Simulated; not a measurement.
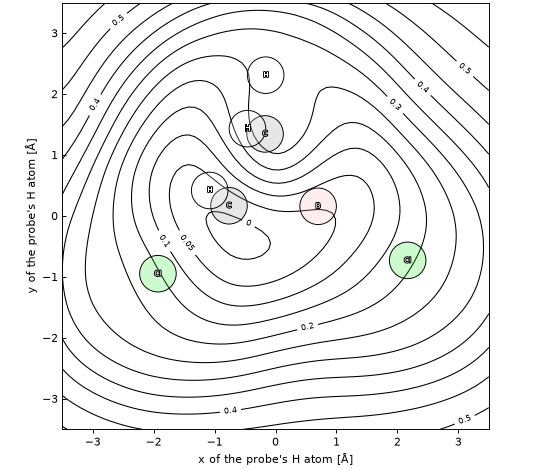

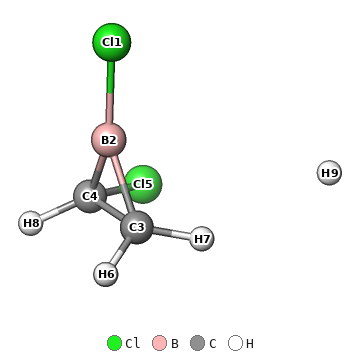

Energy landscape of C₂H₃BCl₂ (SMILES ClB1CC1Cl) with the probe H. The probe is moved over a plane parallel to the molecule's main plane, 3.45 Å above it. The first coordinate is: x of the probe's H atom; the second: y of the probe's H atom. Nothing is relaxed (molecule and probe rigid). The scan uses an 11 × 11 grid. Energies: kcal/mol, counted from the lowest grid point. All numbers below come from UKS B3LYP-D4/def2-SVPD.

The picture shows contour lines labelled in kcal/mol, labelled circles for the molecule's atoms, projected on the plane. Between grid points the surface is interpolated. The second picture is the structure at the lowest point.

Summarise what can be read from the map.

Answer. The lowest grid point is at x of the probe's H atom = −0.7 Å, y of the probe's H atom = 0.0 Å [nearest 1 H at 2.55 Å]. The bottom of the well lies between grid points, at about x of the probe's H atom = −0.6 Å, y of the probe's H atom = −0.3 Å, about 0.014 kcal/mol lower on the interpolated surface. No other kind of well shows on this grid. The highest grid point, x of the probe's H atom = −3.5 Å, y of the probe's H atom = 3.5 Å, lies 0.595 kcal/mol above the lowest. Fitted over the points near the minimum, the curvatures are about 0.0042 and 0.014 eV/Å² along the soft and the stiff direction.

The input of one point:

```yaml
crystal:
  periodic: [false, false, false]
  atoms:
    - { symbol: Cl, position_ang: [2.167876, -0.727915, 0.084793] }
    - { symbol: B, position_ang: [0.698482, 0.159329, -0.094166] }
    - { symbol: C, position_ang: [-0.172065, 1.346949, 0.295779] }
    - { symbol: C, position_ang: [-0.764173, 0.168248, -0.531717] }
    - { symbol: Cl, position_ang: [-1.93012, -0.946612, 0.245311] }
    - { symbol: H, position_ang: [-0.162346, 2.310681, -0.221108] }
    - { symbol: H, position_ang: [-0.460959, 1.433246, 1.349456] }
    - { symbol: H, position_ang: [-1.080774, 0.418572, -1.546245] }
    - { symbol: H, position_ang: [-0.7, 0.0, 3.45] }
magnetization:
  spin_polarized: true
  initial_magnetization: 1
basis:
  gaussian: { orbitals: def2-SVPD }
hamiltonian:
  xc: { name: B3LYP }
  dispersion: d4
output:
  forces: true
```

Each point was launched as `dft run input.yaml --threads 1 --pin off --max-ram 2560MiB --backend cpu --events-out ev --progress --plain --runs-dir out`. Time for the 121 points that were run: 30 min on 1 thread of Arm Neoverse V2, with other jobs on the host.
